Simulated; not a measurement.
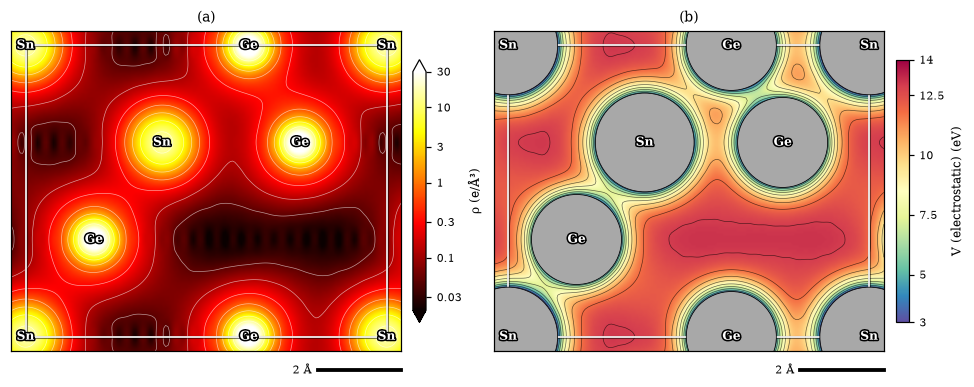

The picture shows: Sn$_{2}$Ge$_{3}$. (a) valence charge density (pseudo); (b) electrostatic potential (local pseudopotential plus Hartree) felt by an electron on the (110) plane of the conventional cell. Grey discs cover the atomic cores in the potential map.

Space group P-3m1; a cell that goes back to a database of computed crystals (as listed there, or changed since), not necessarily the ambient phase; a generated structure, not necessarily the stable one.

All numbers below come from DFT PBE, scalar-relativistic, plane waves, PAW.

In a PAW calculation such maps are meaningful between the atoms, not at the nuclei.

Question: Describe what can be read from this map.

Answer: Atoms in the plane: Sn and Ge.
Ge–Ge (2.63 Å): ρ at the midpoint is about 0.36 e/Å³.
Sn–Ge (2.85 Å): the density is about 0.28 e/Å³ at the midpoint.
Sn–Ge (3.12 Å): ρ at the midpoint is about 0.18 e/Å³.
Between the atoms the lowest density in this plane is 0.02 e/Å³.
Outside the cores the potential energy rises away from the atoms and is highest about 2.4 Å from the nearest atoms; its zero is arbitrary.

Run time: the PBE cell relaxation behind this (5 atoms in its input) took 74 s of wall time on one thread of Intel Xeon 6975P-C (Granite Rapids), with a peak memory of 0.6 GiB. Command: `dft run input.yaml --threads 1 --pin off --max-ram 2560MiB --backend cpu --events-out ev --progress --plain --runs-dir out`. The host was shared, so the time is rough. The program was a development build.
